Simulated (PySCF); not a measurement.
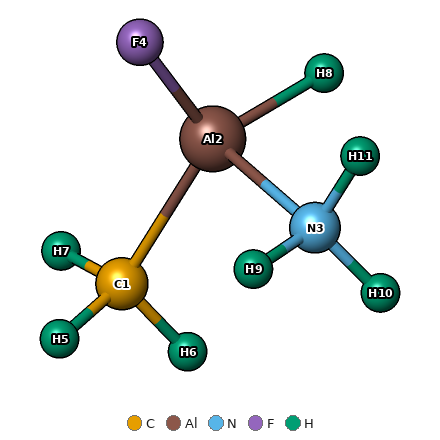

CH₇AlFN, SMILES [CH3][Al@H-]([NH3+])[F], singlet. Vertical core-electron binding energies by ΔSCF (SCAN, pcX-2 on the ionised atom, pcseg-1 elsewhere, spin-free X2C; PySCF 2.14.0, at a GFN2-xTB geometry (no frequency check)), gas phase, against the vacuum level. One atom of each kind was ionised; within a panel, areas follow the number of like atoms and 2j + 1 (2p levels are split by first-order spin-orbit coupling, an approximation), each panel is scaled alone, Gaussians of 1.0 eV full width. Only the regions named are shown. Lines closer than the width merge in the curve.

### Predict the Al 2p, F 1s and C 1s photoelectron lines.

| level | atoms | binding energy (eV) |
| --- | --- | --- |
| Al 2p1/2 | Al2 | 79.9 |
| Al 2p3/2 | Al2 | 79.4 |
| F 1s | F4 | 690.5 |
| C 1s | C1 | 289.2 |

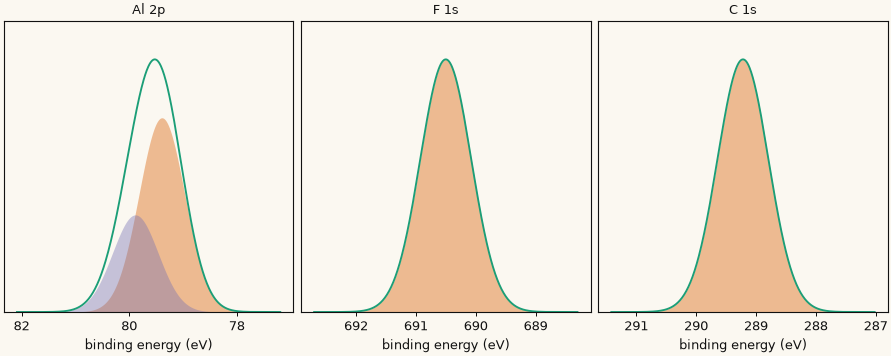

Note: the tight-binding geometry is rougher than a DFT one and adds to the error.

Time and hardware: the PySCF run behind this (11 atoms in its input) took 49 s (wall time) on one thread of Arm Neoverse N1, with a peak memory of 0.41 GiB. The host was shared with other jobs.
